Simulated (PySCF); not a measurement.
## Electronic structure of ClFGeH8OSi4 in real space

The calculation's input:

```
{"job": {"xc": "PBE0", "basis": "pcSseg-1", "solvent": "cyclohexane", "kind": "nmr", "pop": true}, "charge": 0, "multiplicity": 1}
F     -1.342298    -2.686712    -1.387038
Si    -0.572093    -1.247694    -1.320900
Si    -2.173614     0.284525    -0.481734
Cl    -1.737989     2.186457    -1.115950
Ge    -1.250692    -0.024656     1.708644
Si     0.585511    -1.226133     0.727442
O      1.892917    -0.259540     0.588271
Si     2.450114     1.240696     0.337217
H      0.006079    -1.206169    -2.667780
H     -3.617629     0.147219    -0.707465
H     -2.143620    -0.856800     2.612960
H     -1.052713     1.194539     2.593196
H      1.168538    -2.380135     1.419020
H      3.833233     1.179466     0.792033
H      2.318648     1.501969    -1.096236
H      1.628008     2.161910     1.121410
```

Launched as:

```sh
OMP_NUM_THREADS=1 python ens_run.py task.json out
```

Geometry: GFN2-xTB.

Computed with PBE0/pcSseg-1, SCF density, in a cyclohexane solvent model, non-relativistic in PySCF.

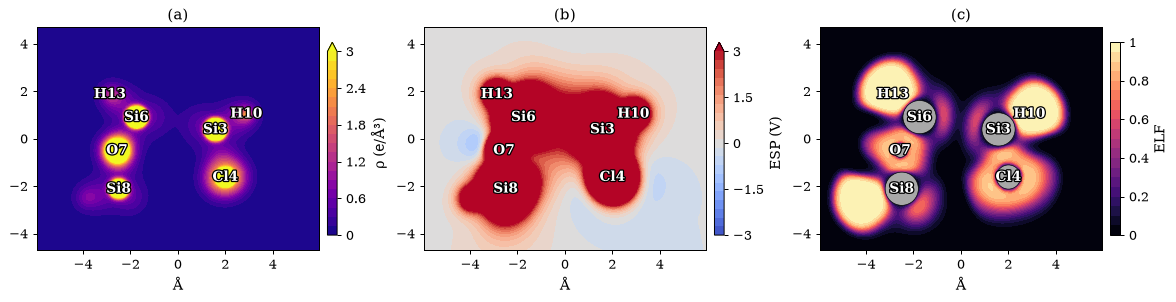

Figure 1. (a) electron density; (b) molecular electrostatic potential; (c) electron localisation function on the plane of atoms Cl4, Si3 and H10. Grey discs cover the atomic cores in the ELF map.

> What do the fields say about this system?

Atoms in the plane: Si, Cl, O and H.
Si–O (1.62 Å): ρ is about 1.1 e/Å³ halfway; the ELF peaks at about 0.85 between the atoms; a polar covalent bond.
Si–Cl (2.05 Å): ρ at the midpoint is about 0.9 e/Å³; the ELF peaks at about 0.90 between the atoms: a shared but strongly polarised pair.
Si–H (1.47 Å): the density is about 0.81 e/Å³ at the midpoint; the ELF climbs to about 1 towards the hydrogen, as it does in any bond to H.
The ELF also peaks beside Cl4 and O7, away from the bonds: lone-pair regions.
Outside the dense part of the molecule the potential is most negative (−1.0 V) near O7.

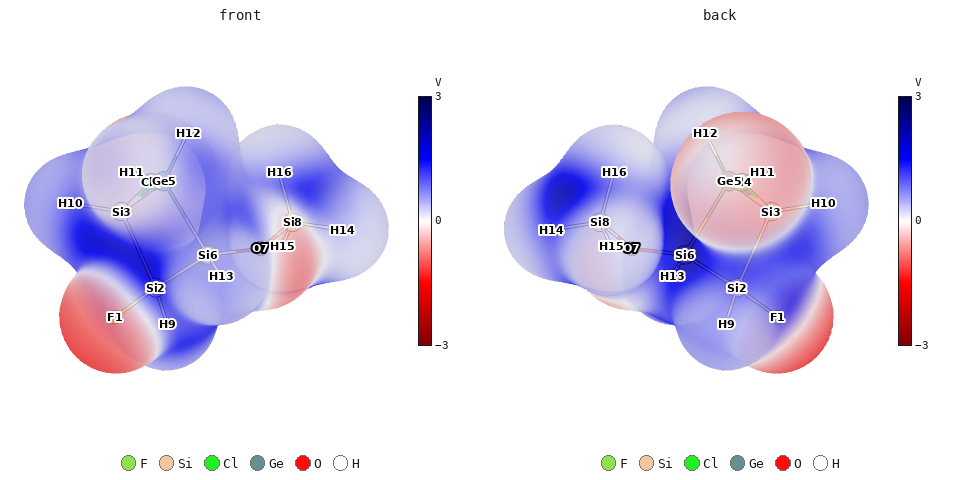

Figure 2. The molecular electrostatic potential painted on the density surface at 0.002 e/bohr³, seen from the front and from behind; the colour scale runs from red (negative) to blue (positive).

> Where is the surface potential most negative and most positive?

The most negative region (about −1.0 V) lies over F1, the most positive (about +2.1 V) over Si2 and Si6.

> What dipole moment does the calculation give?

Its dipole moment is 1.06 D.

Timing: the PBE0/pcSseg-1 NMR shielding run behind this (16 atoms in its input) took 62 s on one thread of Intel Xeon 6975P-C, with a peak memory of 1.4 GiB. The host was shared with other jobs.
